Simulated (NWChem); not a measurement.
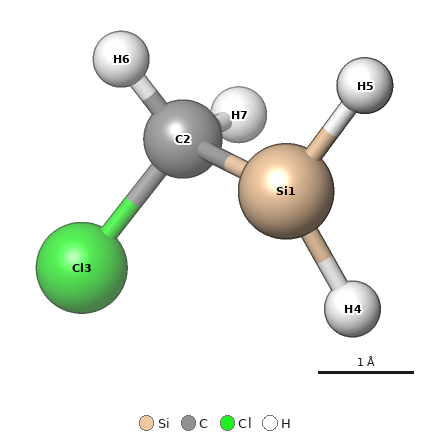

Figure 1. The structure (ball-and-stick view, seen at a tilt; atoms are numbered from 1 in the order of the input). Bond lengths as drawn: C–Cl 1.79 Å, C–H 1.09 Å, C–Si 1.91 Å and H–Si 1.45 to 1.46 Å.

## Energy and gradient calculation of CH₄ClSi (part 1 of 3)

The run: energy and gradient calculation of CH₄ClSi, multiplicity 2. Method and program: HF/def2-SVP, UHF (NWChem 7.3.0).

The geometry comes from this level: GFN2-xTB.

## The program's output
```
Northwest Computational Chemistry Package (NWChem) 7.3.0
             --------------------------------------------------------

           Job information
           ---------------

    nwchem branch   = 7.3.0
    use scalapack   = T
    input           = nw.nw
    prefix          = nw.
    data base       = ./nw.db
    status          = startup
    nproc           =        1

           Memory information
           ------------------

    heap     =     28835838 doubles =      220.0 Mbytes
    stack    =    115343355 doubles =      880.0 Mbytes
    global   =    144179200 doubles =     1100.0 Mbytes (distinct from heap & stack)
    total    =    288358393 doubles =     2200.0 Mbytes
    verify   = yes
    hardfail = no

           Directory information
           ---------------------

  0 permanent = .
  0 scratch   = .

                                NWChem Input Module
                                -------------------

 Scaling coordinates for geometry "geometry" by  1.889725989
 (inverse scale =  0.529177249)

                             Geometry "geometry" -> ""
                             -------------------------

 Output coordinates in angstroms (scale by  1.889725989 to convert to a.u.)

  No.       Tag          Charge          X              Y              Z
 ---- ---------------- ---------- -------------- -------------- --------------
    1 Si                  14.0000    -0.54555000     0.18673000    -1.00600000
    2 C                    6.0000     0.56164000    -0.08014000     0.52365000
    3 Cl                  17.0000     0.74856000    -1.83744000     0.81580000
    4 H                    1.0000    -1.79710000    -0.54141000    -0.88177000
    5 H                    1.0000    -0.65670000     1.61114000    -1.29419000
    6 H                    1.0000     1.56396000     0.32704000     0.40997000
    7 H                    1.0000     0.12520000     0.33409000     1.43255000

      Atomic Mass
      -----------

      Si                27.976930
      C                 12.000000
      Cl                34.968850
      H                  1.007825

 Effective nuclear repulsion energy (a.u.)     132.9988402823

            Nuclear Dipole moment (a.u.)
            ----------------------------
        X                 Y               Z
 ---------------- ---------------- ----------------
    14.5376998247   -51.7260332936     4.9001728719

            XYZ format geometry
            -------------------
     7
 geometry
 Si                   -0.54555000     0.18673000    -1.00600000
 C                     0.56164000    -0.08014000     0.52365000
 Cl                    0.74856000    -1.83744000     0.81580000
 H                    -1.79710000    -0.54141000    -0.88177000
 H                    -0.65670000     1.61114000    -1.29419000
 H                     1.56396000     0.32704000     0.40997000
 H                     0.12520000     0.33409000     1.43255000

 ==============================================================================
                                internuclear distances
 ------------------------------------------------------------------------------
       center one      |      center two      | atomic units |  angstroms
 ------------------------------------------------------------------------------
    2 C                |   1 Si               |     3.60384  |     1.90707
    3 Cl               |   2 C                |     3.38488  |     1.79120
    4 H                |   1 Si               |     2.74629  |     1.45327
    5 H                |   1 Si               |     2.75431  |     1.45752
    6 H                |   2 C                |     2.05569  |     1.08783
    7 H                |   2 C                |     2.05986  |     1.09003
 ------------------------------------------------------------------------------
                         number of included internuclear distances:          6
 ==============================================================================

 ==============================================================================
                                 internuclear angles
 ------------------------------------------------------------------------------
        center 1       |       center 2       |       center 3       |  degrees
 ------------------------------------------------------------------------------
    2 C                |   1 Si               |   4 H                |   111.18
    2 C                |   1 Si               |   5 H                |   109.85
    4 H                |   1 Si               |   5 H                |   116.16
    1 Si               |   2 C                |   3 Cl               |   109.19
    1 Si               |   2 C                |   6 H                |   113.50
    1 Si               |   2 C                |   7 H                |   112.53
    3 Cl               |   2 C                |   6 H                |   106.75
    3 Cl               |   2 C                |   7 H                |   106.18
    6 H                |   2 C                |   7 H                |   108.29
 ------------------------------------------------------------------------------
                            number of included internuclear angles:          9
 ==============================================================================

                      Basis "ao basis" -> "" (spherical)
                      -----
  [basis functions not shown]

 Summary of "ao basis" -> "" (spherical)
 ------------------------------------------------------------------------------
       Tag                 Description            Shells   Functions and Types
 ---------------- ------------------------------  ------  ---------------------
 Si                         def2-SVP                 8       18   4s3p1d
 C                          def2-SVP                 6       14   3s2p1d
 Cl                         def2-SVP                 8       18   4s3p1d
 H                          def2-SVP                 3        5   2s1p

                                 NWChem SCF Module
                                 -----------------

  ao basis        = "ao basis"
  functions       =    70
  atoms           =     7
  alpha electrons =    21
  beta  electrons =    20
  charge          =   0.00
  wavefunction    = UHF
  input vectors   = atomic
  output vectors  = ./nw.movecs
  use symmetry    = F
  symmetry adapt  = F

 Summary of "ao basis" -> "ao basis" (spherical)
 ------------------------------------------------------------------------------
       Tag                 Description            Shells   Functions and Types
 ---------------- ------------------------------  ------  ---------------------
 Si                         def2-SVP                 8       18   4s3p1d
 C                          def2-SVP                 6       14   3s2p1d
 Cl                         def2-SVP                 8       18   4s3p1d
 H                          def2-SVP                 3        5   2s1p

 Forming initial guess at       0.0s

      Superposition of Atomic Density Guess
      -------------------------------------

 Sum of atomic energies:        -787.68399010

      Non-variational initial energy
      ------------------------------

 Total energy =    -788.691709
 1-e energy   =   -1352.433837
 2-e energy   =     430.743288
 HOMO         =      -0.125294
 LUMO         =       0.054928

 Starting SCF solution at       0.2s

 ----------------------------------------------
         Quadratically convergent UHF

 Convergence threshold     :          1.000E-08
 Maximum no. of iterations :           80
 Integral*density screening:          1.000E-10
 ----------------------------------------------

              iter       energy          gnorm     gmax       time
             ----- ------------------- --------- --------- --------
                 1     -788.2703090420  4.14D-01  6.82D-02      0.5
                 2     -788.3125432884  3.67D-02  1.19D-02      1.3
                 3     -788.3130513978  8.80D-04  2.03D-04      2.6
                 4     -788.3130517801  3.64D-07  1.21D-07      5.3
                 5     -788.3130517802  4.45D-10  7.26D-11      7.6

       Final UHF  results
       ------------------

         Total SCF energy =   -788.313051780153
      One electron energy =  -1354.171847084851
      Two electron energy =    432.859955022439
 Nuclear repulsion energy =    132.998840282259

                       Sz =      0.5000
                 Sz(Sz+1) =      0.7500
                      S^2 =      0.7540

        Time for solution =      7.4s

          Final alpha eigenvalues
          -----------------------

              1
    1 -104.7790
    2  -68.7667
    3  -11.2863
    4  -10.5421
    5   -8.0172
    6   -8.0137
    7   -8.0136
    8   -6.1421
    9   -4.2585
   10   -4.2488
   11   -4.2487
   12   -1.1214
   13   -0.9016
   14   -0.7208
   15   -0.6246
   16   -0.5681
   17   -0.5152
   18   -0.5023
   19   -0.4330
   20   -0.4134
   21   -0.3316
   22    0.1398
   23    0.1830
   24    0.1915
   25    0.2281
   26    0.2319
   27    0.2418
   28    0.3046
   29    0.4480
   30    0.5125
   31    0.5308

          Final beta eigenvalues
          ----------------------

              1
    1 -104.7790
    2  -68.7607
    3  -11.2866
    4  -10.5421
    5   -8.0172
    6   -8.0137
    7   -8.0136
    8   -6.1332
    9   -4.2448
   10   -4.2445
   11   -4.2360
   12   -1.1206
   13   -0.8970
   14   -0.6808
   15   -0.6184
   16   -0.5645
   17   -0.5113
   18   -0.4957
   19   -0.4323
   20   -0.4113
   21    0.0572
   22    0.1549
   23    0.2024
   24    0.2077
   25    0.2347
   26    0.2443
   27    0.2636
   28    0.3268
   29    0.4529
   30    0.5467
   31    0.5617

                    UHF Final Alpha Molecular Orbital Analysis
                    ------------------------------------------

 Vector   11  Occ=1.000000D+00  E=-4.248663D+00
              MO Center= -5.5D-01,  1.9D-01, -1.0D+00, r^2= 1.0D-01
   Bfn.  Coefficient  Atom+Function         Bfn.  Coefficient  Atom+Function
  ----- ------------  ---------------      ----- ------------  ---------------
     5      0.852622  1 Si px                 7      0.408097  1 Si pz
     6      0.284734  1 Si py

 Vector   12  Occ=1.000000D+00  E=-1.121391D+00
              MO Center=  6.9D-01, -1.3D+00,  7.2D-01, r^2= 1.2D+00
   Bfn.  Coefficient  Atom+Function         Bfn.  Coefficient  Atom+Function
  ----- ------------  ---------------      ----- ------------  ---------------
    35      0.589827  3 Cl s                 34     -0.444955  3 Cl s
    36      0.340848  3 Cl s                 20      0.261375  2 C  s

 Vector   13  Occ=1.000000D+00  E=-9.015704D-01
              MO Center=  5.7D-01, -4.2D-01,  5.6D-01, r^2= 2.2D+00
   Bfn.  Coefficient  Atom+Function         Bfn.  Coefficient  Atom+Function
  ----- ------------  ---------------      ----- ------------  ---------------
    20      0.399821  2 C  s                 35     -0.378941  3 Cl s
    34      0.279696  3 Cl s                 36     -0.259696  3 Cl s
    19     -0.200425  2 C  s                  3      0.190580  1 Si s
    21      0.184519  2 C  s                 61      0.184208  6 H  s
    66      0.185056  7 H  s

 Vector   14  Occ=1.000000D+00  E=-7.207576D-01
              MO Center= -4.8D-01,  1.8D-01, -6.7D-01, r^2= 2.6D+00
   Bfn.  Coefficient  Atom+Function         Bfn.  Coefficient  Atom+Function
  ----- ------------  ---------------      ----- ------------  ---------------
     3      0.544289  1 Si s                  2      0.349008  1 Si s
    51      0.197167  4 H  s                 56      0.188206  5 H  s
     4      0.175543  1 Si s                 24     -0.151431  2 C  pz

 Vector   15  Occ=1.000000D+00  E=-6.246306D-01
              MO Center=  6.4D-01, -9.7D-02,  6.6D-01, r^2= 1.6D+00
   Bfn.  Coefficient  Atom+Function         Bfn.  Coefficient  Atom+Function
  ----- ------------  ---------------      ----- ------------  ---------------
    22      0.325025  2 C  px                66     -0.288445  7 H  s
    61      0.275985  6 H  s                 24     -0.250357  2 C  pz
    25      0.163203  2 C  px

 Vector   16  Occ=1.000000D+00  E=-5.681092D-01
              MO Center=  4.4D-01, -5.9D-01,  3.5D-01, r^2= 3.4D+00
   Bfn.  Coefficient  Atom+Function         Bfn.  Coefficient  Atom+Function
  ----- ------------  ---------------      ----- ------------  ---------------
    23      0.262735  2 C  py                44     -0.250279  3 Cl py
    41     -0.222098  3 Cl py                45      0.186206  3 Cl pz
    56      0.178325  5 H  s                 42      0.153706  3 Cl pz
    24      0.151030  2 C  pz

 Vector   17  Occ=1.000000D+00  E=-5.151776D-01
              MO Center=  2.0D-04, -7.5D-01,  9.6D-02, r^2= 3.2D+00
   Bfn.  Coefficient  Atom+Function         Bfn.  Coefficient  Atom+Function
  ----- ------------  ---------------      ----- ------------  ---------------
    44      0.294457  3 Cl py                41      0.241735  3 Cl py
    51      0.222513  4 H  s                 24      0.198163  2 C  pz
     8     -0.182209  1 Si px                22      0.177190  2 C  px
    23     -0.171173  2 C  py

 Vector   18  Occ=1.000000D+00  E=-5.022778D-01
              MO Center= -6.6D-01,  1.4D-01, -7.3D-01, r^2= 3.6D+00
   Bfn.  Coefficient  Atom+Function         Bfn.  Coefficient  Atom+Function
  ----- ------------  ---------------      ----- ------------  ---------------
    56     -0.298940  5 H  s                 51      0.282664  4 H  s
     9     -0.229123  1 Si py                44     -0.215157  3 Cl py
    12     -0.170946  1 Si py                41     -0.171093  3 Cl py
    57     -0.168334  5 H  s

 Vector   19  Occ=1.000000D+00  E=-4.329721D-01
              MO Center=  7.4D-01, -1.6D+00,  8.0D-01, r^2= 1.6D+00
   Bfn.  Coefficient  Atom+Function         Bfn.  Coefficient  Atom+Function
  ----- ------------  ---------------      ----- ------------  ---------------
    43      0.530384  3 Cl px                45     -0.384579  3 Cl pz
    40      0.364726  3 Cl px                42     -0.265448  3 Cl pz
    37      0.211158  3 Cl px                39     -0.153568  3 Cl pz

 Vector   20  Occ=1.000000D+00  E=-4.133581D-01
              MO Center=  5.4D-01, -1.2D+00,  5.1D-01, r^2= 2.8D+00
   Bfn.  Coefficient  Atom+Function         Bfn.  Coefficient  Atom+Function
  ----- ------------  ---------------      ----- ------------  ---------------
    45      0.483527  3 Cl pz                43      0.349518  3 Cl px
    42      0.322659  3 Cl pz                40      0.232245  3 Cl px
    24     -0.195516  2 C  pz                39      0.186932  3 Cl pz

 Vector   21  Occ=1.000000D+00  E=-3.316049D-01
              MO Center= -3.3D-01,  2.2D-02, -1.3D+00, r^2= 2.4D+00
   Bfn.  Coefficient  Atom+Function         Bfn.  Coefficient  Atom+Function
  ----- ------------  ---------------      ----- ------------  ---------------
    13     -0.412497  1 Si pz                 4      0.401936  1 Si s
    10     -0.310559  1 Si pz                11      0.282594  1 Si px
    12     -0.220549  1 Si py                 3      0.207001  1 Si s
     8      0.199679  1 Si px                 9     -0.163639  1 Si py
     7      0.159339  1 Si pz                57     -0.156138  5 H  s

 Vector   22  Occ=0.000000D+00  E= 1.398062D-01
              MO Center=  1.7D-03,  2.6D-01, -3.7D-01, r^2= 5.4D+00
   Bfn.  Coefficient  Atom+Function         Bfn.  Coefficient  Atom+Function
  ----- ------------  ---------------      ----- ------------  ---------------
    21      2.428054  2 C  s                 11     -0.933234  1 Si px
    13     -0.920935  1 Si pz                 4     -0.861700  1 Si s
    67     -0.780176  7 H  s                 62     -0.732600  6 H  s
    44     -0.344662  3 Cl py                52     -0.311182  4 H  s
    36     -0.262583  3 Cl s                 27     -0.205668  2 C  pz

 Vector   23  Occ=0.000000D+00  E= 1.829760D-01
              MO Center= -4.3D-01,  3.0D-01, -7.7D-01, r^2= 4.7D+00
   Bfn.  Coefficient  Atom+Function         Bfn.  Coefficient  Atom+Function
  ----- ------------  ---------------      ----- ------------  ---------------
    57      1.688762  5 H  s                  4     -1.327406  1 Si s
    12     -1.291180  1 Si py                21      0.437213  2 C  s
    44     -0.394412  3 Cl py                13      0.365455  1 Si pz
    11      0.300139  1 Si px                36     -0.259871  3 Cl s
    27      0.196669  2 C  pz                67     -0.189612  7 H  s

 Vector   24  Occ=0.000000D+00  E= 1.914809D-01
              MO Center= -8.4D-01,  8.7D-02, -5.0D-01, r^2= 4.7D+00
   Bfn.  Coefficient  Atom+Function         Bfn.  Coefficient  Atom+Function
  ----- ------------  ---------------      ----- ------------  ---------------
    52      1.891681  4 H  s                  4     -1.672350  1 Si s
    11      1.197831  1 Si px                21      1.013270  2 C  s
    12      0.638245  1 Si py                67     -0.633434  7 H  s
    62     -0.457146  6 H  s                 13     -0.427403  1 Si pz
    26      0.241264  2 C  py                25     -0.187199  2 C  px
```

Timing: the NWChem run behind this (7 atoms in its input) took 10 s (wall time) on one thread of Intel Xeon Platinum 8375C (Ice Lake). The command was `nwchem nw.nw > nw.out`. The host was shared with other jobs.
